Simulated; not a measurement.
## Simulated STM of 1T-SiSSe, 3 layers, AA

Aim: Tersoff-Hamann images and vacuum spectra of 1T-SiSSe, 3 layers, AA.

Program: an electronic-structure code. Level of theory: plane-wave DFT, PBE-D4, built-in PAW, in the first sound run; inputs show where later runs differ. Results are calculated unless marked as measured.

## (1) Set-up

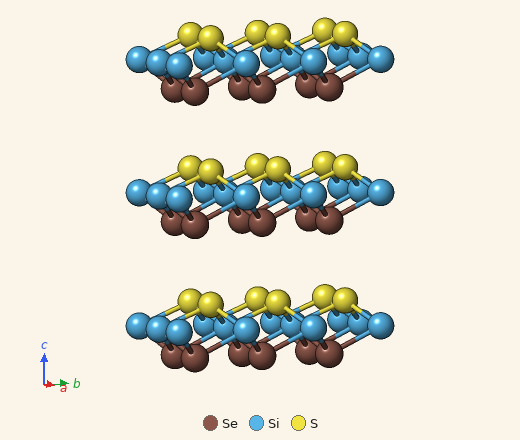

The cell as given, from the side, with the c axis up (selenium brown, silicon blue, sulfur yellow). 2×3×1 cells are drawn. Some periodic images of atoms are drawn too.

The cell holds 9 atoms: 3 Se, 3 Si and 3 S. Its edges and angles: a = 3.405 Å, b = 3.405 Å, c = 54.771 Å, α = 90.0°, β = 90.0°, γ = 120.0°. Vacuum lies along c.

## (2) Relaxing the slab

The starting cell is a guess, so the in-plane lattice and the atoms are relaxed first, with the slab cut off from its images along the normal.

File input.yaml:

```yaml
crystal:
  lattice:
    - [3.405, 0.0, 0.0]
    - [-1.7025, 2.9488164999, 0.0]
    - [0.0, 0.0, 54.7709301911]
  atoms:
    - { symbol: Se, position: [0.6666666667, 0.3333333333, 0.3916311066] }
    - { symbol: Si, position: [0.0, 0.0, 0.4104223924] }
    - { symbol: S, position: [0.3333333333, 0.6666666667, 0.4267527193] }
    - { symbol: Se, position: [0.6666666667, 0.3333333333, 0.4824391937] }
    - { symbol: Si, position: [0.0, 0.0, 0.5012304795] }
    - { symbol: S, position: [0.3333333333, 0.6666666667, 0.5175608063] }
    - { symbol: Se, position: [0.6666666667, 0.3333333333, 0.5732472807] }
    - { symbol: Si, position: [0.0, 0.0, 0.5920385666] }
    - { symbol: S, position: [0.3333333333, 0.6666666667, 0.6083688934] }
  periodic: [true, true, false]
kpoints:
  mp_grid: { grid: [9, 9, 1] }
hamiltonian:
  xc: pbe
  dispersion: d4
scf:
  occupations: { method: fermi_dirac, width: 0.05 }
  convergence: { dr2_threshold: 1.0e-09 }
relax:
  f_tol: 0.015
  max_steps: 90
  cell: {}
output:
  write_potential: true
  write_density: true
  volumetric_format: npy
```

The run is started by

```bash
$ dft run input.yaml --threads 2 --pin off --max-ram 3072MiB --backend cpu --events-out ev --progress --plain --runs-dir out
```

Numbers of over 12 decimals in the logs are rounded to 6 here.

Log:

```text
Warning: relax.cell: scf.convergence.dr2_threshold = 1e-9 eV is looser than the 1.88151636773e-10 eV advised for a relaxation that steers and ends on the stress (1e-10 eV for each atom of the cell: 9, times the square of relax.cell.stress_2d_tol = 0.05 N/m over 21.9 Å (the atoms' height at the walk's start and 5 Å past either face), 2.286e-2 GPa, over a crystal's default 0.05). What an SCF threshold leaves in a stress goes as its square root, and in the free energy as the threshold itself, and one threshold admits the most on a small cell: [figures from the program's tests cut] Set scf.convergence.dr2_threshold to 1.88151636773e-10 eV or tighter. [rest of the remark cut]
Engine: dft, aarch64-unknown-linux-gnu
Pseudopotentials: kind: paw
Pseudopotential: Se, paw, valence charge 16, recommended cutoff 420 eV (normal), Se.paw
Pseudopotential: Si, paw, valence charge 4, recommended cutoff 420 eV (normal), Si.paw
Pseudopotential: S, paw, valence charge 6, recommended cutoff 420 eV (normal), S.paw
Functional definition: PBE
  parameter kappa = 0.804
  parameter beta = 0.066725
  exchange = pbe_x(kappa = kappa, mu = beta*pi^2/3)
  correlation = pbe_c(beta = beta)
Crystal: 9 atoms, lattice volume = 549.940 Å³
Basis set: ecut = 420 eV, 10767 PW (Γ), exchange–correlation on 48×48×750 points (8 copies of the dense FFT grid, shifted against one another)
Bands: 48, of which v1, the nominal top of the filled ones, is band 39 counted from 1 (38 counted from 0)
Symmetry: 6 space group operations
Space group: P3m1 (ITA 156), of the structure as read, at distance tolerance 8.2e-5 Å
k-points: 12 of 81 (time reversal used)
Non-local potential: Se, projectors of the file, l = 0: 2, l = 1: 2, l = 2: 3, l = 3: 1
Non-local potential: Si, projectors of the file, l = 0: 2, l = 1: 2, l = 2: 2
Non-local potential: S, projectors of the file, l = 0: 2, l = 1: 2, l = 2: 2
PAW form: soft (Blöchl's): semilocal exchange-correlation on the pseudo side does not see the compensation charge
PAW one-centre angular grid: Se, 590 points (default); XC on 64 Gauss nodes
PAW one-centre angular grid: Si, 110 points (default); XC on 64 Gauss nodes
PAW one-centre angular grid: S, 110 points (default); XC on 64 Gauss nodes
Initial density: superposition of atomic densities (neutral atoms: chi_scale 0, normalization atom), corrected by the library's trained network
Initial wavefunctions: pseudopotential atomic-orbital guess
Functional: x = pbe(κ = 0.804, μ = 0.219515), c = pbe(β = 0.066725)
SCF iter   1: F=—  HF=-21020.386309 eV  |F-HF|=—  |Δ(HF+E_count)|=         —  Δρ=2.52e-3  dr2=6.14e-1  ethr=1.77e-3  ⟨swp⟩=15.8  Hψ=4244  notcnv=0  defer=10
preconditioner: auto → LDOS  [insulator: Δε(μ)=0.319 eV  Ē_g=11.020 eV  σ=0.050 eV  W_gap=0.54  n_scr=34 (ndim 8)  ℏωp=11.0 eV  f_vac=0.715  D(μ)=1.79/eV (n_scr^D=12)  ε∞_Penn≈2.0  β→1.0]
SCF iter   2: F=—  HF=-21020.355685 eV  |F-HF|=—  |Δ(HF+E_count)|=   3.06e-2  Δρ=1.18e-3  dr2=9.40e-2  ethr=7.87e-4  ⟨swp⟩=4.0  Hψ=964  notcnv=0  defer=37
SCF iter   3: F=—  HF=-21020.350997 eV  |F-HF|=—  |Δ(HF+E_count)|=   4.69e-3  Δρ=8.64e-4  dr2=6.08e-2  ethr=1.21e-4  ⟨swp⟩=3.3  Hψ=1062  notcnv=0  defer=37
SCF iter   4: F=—  HF=-21020.345284 eV  |F-HF|=—  |Δ(HF+E_count)|=   5.71e-3  Δρ=3.95e-4  dr2=1.82e-2  ethr=7.80e-5  ⟨swp⟩=2.8  Hψ=856  notcnv=0  defer=36
SCF iter   5: F=—  HF=-21020.343498 eV  |F-HF|=—  |Δ(HF+E_count)|=   1.79e-3  Δρ=2.03e-4  dr2=3.57e-3  ethr=2.34e-5  ⟨swp⟩=2.3  Hψ=803  notcnv=0  defer=36
SCF iter   6: F=—  HF=-21020.343198 eV  |F-HF|=—  |Δ(HF+E_count)|=   3.01e-4  Δρ=1.06e-4  dr2=3.00e-4  ethr=4.57e-6  ⟨swp⟩=2.8  Hψ=829  notcnv=0  defer=36
SCF iter   7: F=—  HF=-21020.343180 eV  |F-HF|=—  |Δ(HF+E_count)|=   1.83e-5  Δρ=4.08e-5  dr2=3.81e-5  ethr=3.85e-7  ⟨swp⟩=3.2  Hψ=1159  notcnv=0  defer=36
SCF iter   8: F=—  HF=-21020.343190 eV  |F-HF|=—  |Δ(HF+E_count)|=   1.05e-5  Δρ=1.33e-5  dr2=2.51e-6  ethr=4.88e-8  ⟨swp⟩=3.0  Hψ=997  notcnv=0  defer=36
SCF iter   9: F=—  HF=-21020.343042 eV  |F-HF|=—  |Δ(HF+E_count)|=   1.48e-4  Δρ=4.43e-6  dr2=3.52e-7  ethr=3.22e-9  ⟨swp⟩=3.1  Hψ=1067  notcnv=0  defer=36
SCF iter  10: F=—  HF=-21020.343042 eV  |F-HF|=—  |Δ(HF+E_count)|=   1.00e-8  Δρ=1.49e-6  dr2=6.12e-8  ethr=4.52e-10  ⟨swp⟩=3.0  Hψ=994  notcnv=0  defer=36
SCF iter  11: F=—  HF=-21020.343042 eV  |F-HF|=—  |Δ(HF+E_count)|=   2.75e-9  Δρ=5.44e-7  dr2=2.10e-8  ethr=7.85e-11  ⟨swp⟩=3.0  Hψ=964  notcnv=0  defer=36
SCF iter  12: F=—  HF=-21020.343042 eV  |F-HF|=—  |Δ(HF+E_count)|=   1.57e-9  Δρ=3.64e-7  dr2=4.03e-9  ethr=2.69e-11  ⟨swp⟩=2.8  Hψ=861  notcnv=0  defer=36
SCF iter  13: F=-21020.343042 eV  HF=-21020.343042 eV  |F-HF|=5.75e-10  |Δ(HF+E_count)|=  3.89e-10  Δρ=1.62e-7  dr2=5.21e-10  ethr=1.28e-12  ⟨swp⟩=13.2  Hψ=4634  notcnv=0
SCF 1 converged in 13 iterations: F = -21020.343042 eV  dr2 = 5.21e-10
  greatest PAW one-centre occupation: 1.000 electrons in one spin orbital (limit 2), on the Se atom at site 6 (counted from 0), in its partial waves of l = 2
relax step   1: F+E_penalty+E_count = -21020.34304188 eV  Δ(F+E_penalty+E_count) = +0.000e0 eV  max|allowed force component| = 6.274e0 eV/Å  Δτ_max = 0.0000 Å  P = +52.910 N/m  Ω = 549.940 Å³  fix = [c, alpha, beta]  reactions: c +0.000 N/m  (13 SCF iters, accepted)
Crystal: 9 atoms, lattice volume = 559.092 Å³
Basis set: ecut = 420 eV, 10851 PW (Γ), exchange–correlation on 48×48×750 points (8 copies of the dense FFT grid, shifted against one another)
Initial density: handed on by an earlier stage of this run
Initial wavefunctions: those handed on with the density
iter 1 solved again at ethr=9.51e-4 eV; its pass at ethr=3.10e-3 eV (dr2=7.41e-1 eV) is discarded
SCF iter   1: F=—  HF=-21025.590954 eV  |F-HF|=—  |Δ(HF+E_count)|=         —  Δρ=8.40e-3  dr2=7.35e-1  ethr=9.51e-4  ⟨swp⟩=3.0  Hψ=3976  notcnv=0
preconditioner: auto → LDOS  [insulator: Δε(μ)=0.131 eV  Ē_g=10.526 eV  σ=0.050 eV  W_gap=0.55  n_scr=34 (ndim 8)  ℏωp=10.9 eV  f_vac=0.708  D(μ)=1.18/eV (n_scr^D=10)  ε∞_Penn≈2.1  β→1.0]
SCF iter   2: F=—  HF=-21025.719487 eV  |F-HF|=—  |Δ(HF+E_count)|=   1.29e-1  Δρ=7.44e-3  dr2=1.13e0  ethr=9.42e-4  ⟨swp⟩=5.7  Hψ=1629  notcnv=0  defer=10
SCF iter   3: F=—  HF=-21025.419402 eV  |F-HF|=—  |Δ(HF+E_count)|=   3.00e-1  Δρ=1.00e-3  dr2=1.16e-2  ethr=9.42e-4  ⟨swp⟩=4.0  Hψ=1164  notcnv=0  defer=31
SCF iter   4: F=—  HF=-21025.419329 eV  |F-HF|=—  |Δ(HF+E_count)|=   7.30e-5  Δρ=5.45e-4  dr2=7.90e-3  ethr=1.49e-5  ⟨swp⟩=3.5  Hψ=1453  notcnv=0  defer=31
[...]
relax step   5: F+E_penalty+E_count = -21027.49491668 eV  Δ(F+E_penalty+E_count) = -1.745e-1 eV  max|allowed force component| = 1.390e-1 eV/Å  Δτ_max = 0.1949 Å  P = -0.113 N/m  Ω = 546.098 Å³  energy of the carried Pulay correction = +1.403e-4 eV  fix = [c, alpha, beta]  reactions: c -0.000 N/m  (13 SCF iters, accepted)
relax step   6: F+E_penalty+E_count = -21027.60188746 eV  Δ(F+E_penalty+E_count) = -1.070e-1 eV  max|allowed force component| = 1.217e-1 eV/Å  Δτ_max = 0.1950 Å  P = -0.413 N/m  Ω = 543.250 Å³  energy of the carried Pulay correction = +2.449e-4 eV  fix = [c, alpha, beta]  reactions: c -0.000 N/m  (13 SCF iters, accepted)
relax step   7: F+E_penalty+E_count = -21027.65785693 eV  Δ(F+E_penalty+E_count) = -5.597e-2 eV  max|allowed force component| = 6.651e-2 eV/Å  Δτ_max = 0.1948 Å  P = -0.177 N/m  Ω = 540.755 Å³  energy of the carried Pulay correction = +3.371e-4 eV  fix = [c, alpha, beta]  reactions: c -0.000 N/m  (13 SCF iters, accepted)
relax step   8: F+E_penalty+E_count = -21027.67038954 eV  Δ(F+E_penalty+E_count) = -1.253e-2 eV  max|allowed force component| = 1.820e-2 eV/Å  Δτ_max = 0.1100 Å  P = +0.017 N/m  Ω = 539.671 Å³  energy of the carried Pulay correction = +3.772e-4 eV  fix = [c, alpha, beta]  reactions: c +0.000 N/m  (12 SCF iters, accepted)
relax step   9: F+E_penalty+E_count = -21027.67270202 eV  Δ(F+E_penalty+E_count) = -2.312e-3 eV  max|allowed force component| = 2.183e-2 eV/Å  Δτ_max = 0.0662 Å  P = +0.123 N/m  Ω = 538.930 Å³  energy of the carried Pulay correction = +4.047e-4 eV  fix = [c, alpha, beta]  reactions: c +0.000 N/m  (12 SCF iters, accepted)
relax step  10: F+E_penalty+E_count = -21027.67157773 eV  Δ(F+E_penalty+E_count) = +1.124e-3 eV  max|allowed force component| = 7.185e-2 eV/Å  Δτ_max = 0.0334 Å  P = -0.281 N/m  Ω = 540.592 Å³  energy of the carried Pulay correction = +3.431e-4 eV  fix = [c, alpha, beta]  (10 SCF iters, rejected (line search))
relax step  11: F+E_penalty+E_count = -21027.67284351 eV  Δ(F+E_penalty+E_count) = -1.415e-4 eV  max|allowed force component| = 1.491e-3 eV/Å  Δτ_max = 0.0106 Å  P = +0.010 N/m  Ω = 539.283 Å³  energy of the carried Pulay correction = +3.916e-4 eV  fix = [c, alpha, beta]  reactions: c +0.000 N/m  (10 SCF iters, accepted)
Initial wavefunctions: pseudopotential atomic-orbital guess (no wavefunctions were taken with the density)
iter 1 solved again at ethr=2.04e-7 eV; its pass at ethr=3.10e-3 eV (dr2=1.59e-4 eV) is discarded
SCF iter   1: F=—  HF=-21027.672840 eV  |F-HF|=—  |Δ(HF+E_count)|=         —  Δρ=5.65e-6  dr2=4.05e-8  ethr=2.04e-7  ⟨swp⟩=6.3  Hψ=6479  notcnv=0
eigensolver tolerance schedule: the retry pair's looser diagonalisation over-reported the residual by 3928.08 of it (diagonalisation noise at 0.35 of the residual, at the tolerance the schedule requests for it); recorded, not acted on — ethr = c·dr2/N_el stays at c = 1.0e-1
preconditioner: auto → LDOS  [insulator: Δε(μ)=0.372 eV  Ē_g=10.050 eV  σ=0.050 eV  W_gap=0.95  n_scr=34 (ndim 8)  ℏωp=11.1 eV  f_vac=0.667  D(μ)=0.15/eV (n_scr^D=2)  ε∞_Penn≈2.2  β→1.0]
SCF iter   2: F=—  HF=-21027.672582 eV  |F-HF|=—  |Δ(HF+E_count)|=   2.58e-4  Δρ=2.80e-6  dr2=1.75e-7  ethr=5.20e-11  ⟨swp⟩=5.6  Hψ=2020  notcnv=0
SCF iter   3: F=—  HF=-21027.672582 eV  |F-HF|=—  |Δ(HF+E_count)|=   3.88e-8  Δρ=1.85e-6  dr2=8.25e-8  ethr=5.20e-11  ⟨swp⟩=3.2  Hψ=1234  notcnv=0
SCF iter   4: F=—  HF=-21027.672582 eV  |F-HF|=—  |Δ(HF+E_count)|=   1.45e-8  Δρ=4.29e-7  dr2=3.10e-9  ethr=5.20e-11  ⟨swp⟩=2.9  Hψ=955  notcnv=0
SCF iter   5: F=-21027.672582 eV  HF=-21027.672582 eV  |F-HF|=1.60e-10  |Δ(HF+E_count)|=  4.87e-10  Δρ=1.32e-7  dr2=5.82e-10  ethr=1.28e-12  ⟨swp⟩=13.8  Hψ=5195  notcnv=0
SCF 12 converged in 5 iterations: F = -21027.672582 eV  dr2 = 5.82e-10
relax step  12: F+E_penalty+E_count = -21027.67258202 eV  Δ(F+E_penalty+E_count) = +2.615e-4 eV  max|allowed force component| = 1.525e-3 eV/Å  Δτ_max = 0.0000 Å  P = -0.002 N/m  Ω = 539.283 Å³  fix = [c, alpha, beta]  reactions: c -0.000 N/m  stress off target by 1.50e-3 N/m on what of the cell is left free  SCF on the basis re-selected at this cell (its energy is not comparable with the rows above)  (5 SCF iters)
basis re-selected at this cell: Δ(F+E_penalty+E_count) = +2.615e-4 eV, ΔP = -0.012 N/m vs the last step (what re-selecting the basis moved, of the pressure what is left beyond the Pulay correction that the steps carried, after the strain that the cell walked since its last selection, with what the two solves' SCF thresholds leave and, on support functions, any second-order correction that the steps lacked; it is no m [...]
SCF converged after 5 iterations
Free energy (F): -21027.672582 eV
Harris-Foulkes:  -21027.672582 eV  (|F-HF|=1.60e-10)
Internal energy: -21027.670689 eV  (E = F + TS)
E sigma→0 (E₀):  -21027.671636 eV
Entropy (-TS):   -0.001893 eV (-0.210 meV/atom)
Fermi energy:    -5.361284 eV
--- Per-component energies (eV) ---
  E_band       = -2139.680717
  E_kinetic    = 811.777493
  E_local      = -453669.083135  (includes V_loc(G=0)·N_el)
  E_nonlocal   = -1631.530479
  E_hartree    = 226208.660528
  E_xc         = -774.859562
  E_vxc        = -704.681572  (∫ρ·V_xc dr)
  E_paw        = -9071.480297  (= ΣΔE_a)
  E_vpaw       = 636.513395  (= ΣTr[D̂ρ^β])
  E_aug_tail   = -0.001850  (compensation charges beyond the density's cutoff)
  E_ewald      = 217102.060563
  E_disp       = -3.213950  (pairwise vdW)
  E_smearing   = -0.001893  (= −TS)
  E_closure    = -0.000000  (closes the sum)
  Σ components = -21027.672582   (vs F -21027.672582, Δ=0.00e0)
--- Forces (eV/Å), atoms counted from 1 ---
  atom   1  Se     0.00000000    -0.00000000    -0.00152516
  atom   2  Si     0.00000000    -0.00000000    -0.00042388
  atom   3  S      0.00000000     0.00000000    -0.00082861
  atom   4  Se     0.00000000    -0.00000000    -0.00005793
  atom   5  Si     0.00000000     0.00000000     0.00023119
  atom   6  S      0.00000000     0.00000000     0.00007090
  atom   7  Se     0.00000000    -0.00000000     0.00098757
  atom   8  Si     0.00000000    -0.00000000     0.00089270
  atom   9  S      0.00000000     0.00000000     0.00064959
  max |Σ_I F_I| component: 3.64e-6 eV/Å
--- 2D stress c σ (N/m, compression-positive) ---
       -0.001504       0.000000      -0.000000
        0.000000      -0.001504       0.000000
       -0.000000       0.000000      -0.000000
  P = ½ c Tr σ = -0.0015 N/m
--- Band table (eV; the first three rows and the last of 12) ---
  k-point 0: bands = [... 35 lower, -5.7821, -5.7821, -5.5839, -5.5839, -3.2050, -2.8539, -2.5782, -1.9561, ... 5 higher]
  k-point 1: bands = [... 35 lower, -6.3599, -5.9289, -5.7558, -5.5521, -2.6820, -2.4804, -2.2676, -1.6505, ... 5 higher]
  k-point 2: bands = [... 35 lower, -6.4381, -6.1506, -5.9672, -5.7552, -3.5809, -3.3522, -3.1064, -1.2074, ... 5 higher]
  k-point 11: bands = [... 35 lower, -7.3393, -7.1217, -6.9234, -6.7369, -3.9391, -3.4960, -3.0198, -0.6530, ... 5 higher]
  the weakly bound empty levels are not read free of the cell's end (no_gap_told)
--- Relaxed structure (11 steps of the walk, 10 accepted, 1 SCFs on fresh bases) ---
  F+E_penalty+E_count = -21027.67258202 eV   max|allowed force component| = 1.525e-3 eV/Å   (the final SCF, on the basis selected at the relaxed cell)
  cell:  # Å, volume = 539.2828 Å³
    - [3.371847, -2.453779231079502e-18, 0]
    - [-1.685924, 2.920106, 0]
    - [0, 0, 54.7709301911]
  atoms:
    - { symbol: Se, position: [0.666667, 0.333333, 0.367165] }
    - { symbol: Si, position: [0, 0, 0.393740] }
    - { symbol: S, position: [0.333333, 0.666667, 0.417497] }
    - { symbol: Se, position: [0.666667, 0.333333, 0.474773] }
    - { symbol: Si, position: [0, 0, 0.501322] }
    - { symbol: S, position: [0.333333, 0.666667, 0.525101] }
    - { symbol: Se, position: [0.666667, 0.333333, 0.582377] }
    - { symbol: Si, position: [0, 0, 0.608959] }
    - { symbol: S, position: [0.333333, 0.666667, 0.632758] }
```

Run time: 4.9 min. Hardware: 2 threads of Arm Neoverse V2, shared host; peak memory 0.81 GiB; 9.2 min of CPU time.

The steps of the relaxation:

```csv
step,energy less that of the first step (eV),largest force component (eV/Å),volume (Å³)
1,0.0000,6.2737,549.94
2,-5.0748,3.0778,559.09
3,-6.7052,0.8911,549.15
4,-6.9774,0.4114,546.90
5,-7.1519,0.1390,546.10
6,-7.2588,0.1217,543.25
7,-7.3148,0.0665,540.76
8,-7.3273,0.0182,539.67
9,-7.3297,0.0218,538.93
10,-7.3285,0.0719,540.59
11,-7.3298,0.0015,539.28
12*,-7.3295,0.0015,539.28
```

Relaxation steps marked * repeat the geometry before them on a plane-wave basis chosen anew for their cell, so energy and pressure can jump there. Relaxation step 10 was tried and not accepted.

Forces are held to the 6 operations that the run works with; a distortion that breaks them can't arise in this run.

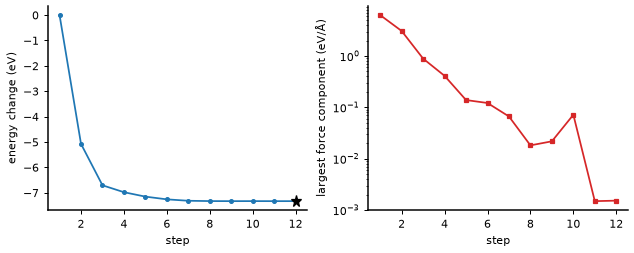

Energy and largest force along the relaxation. Stars mark steps on a basis chosen anew.

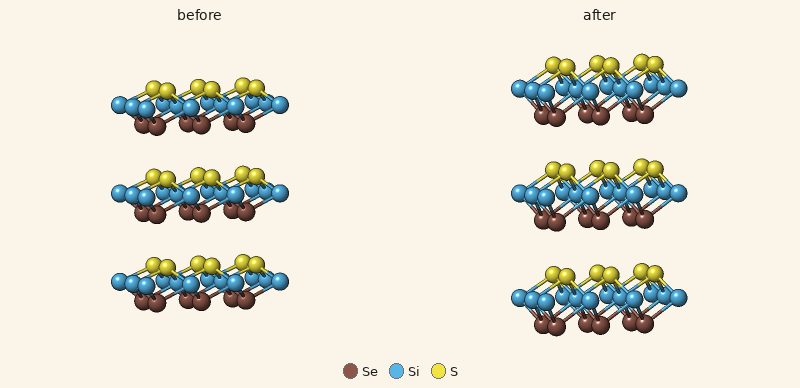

The structure before and after the relaxation, drawn at the same scale.

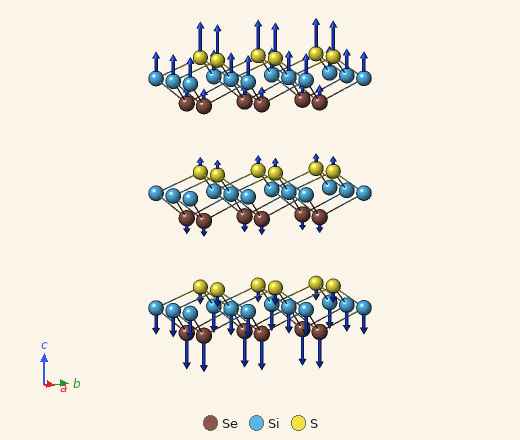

Displacements in the relaxation, scaled, measured against the changing cell; the longest in the cell stands for 1.34 Å. 2×3×1 cells are drawn. Some periodic images of atoms are drawn too.

```csv
cell as run,before,after,change
a (Å),3.405,3.372,-1.0 %
b (Å),3.405,3.372,-1.0 %
```

The atoms that moved most (Å, along periodic axes as changes of fractional coordinates times the final cell, across vacuum about the mean position):

```csv
atom,dx,dy,dz,length
Se1,0.000,0.000,-1.340,1.340
S9,0.000,0.000,1.336,1.336
Si8,0.000,0.000,0.927,0.927
Si2,0.000,0.000,-0.914,0.914
S3,0.000,0.000,-0.507,0.507
Se7,0.000,0.000,0.500,0.500
Se4,0.000,0.000,-0.420,0.420
S6,0.000,0.000,0.413,0.413
```

Numbers from this step:

```yaml
energy_at_zero_smearing: -21027.6716 eV
```

The lattice constant a goes from 3.405 to 3.372 Å.

[end of part 1 of 3]

[Logs are printed without paths, hosts, clocks, repeated set-up lines and the standing remarks that a program may print on its own settings, such as how far it seeks lower states.]

[Hosts, paths, dates, database ids (printed as entryN), source tags and the programs' standing remarks are cut or masked in the printed files.]
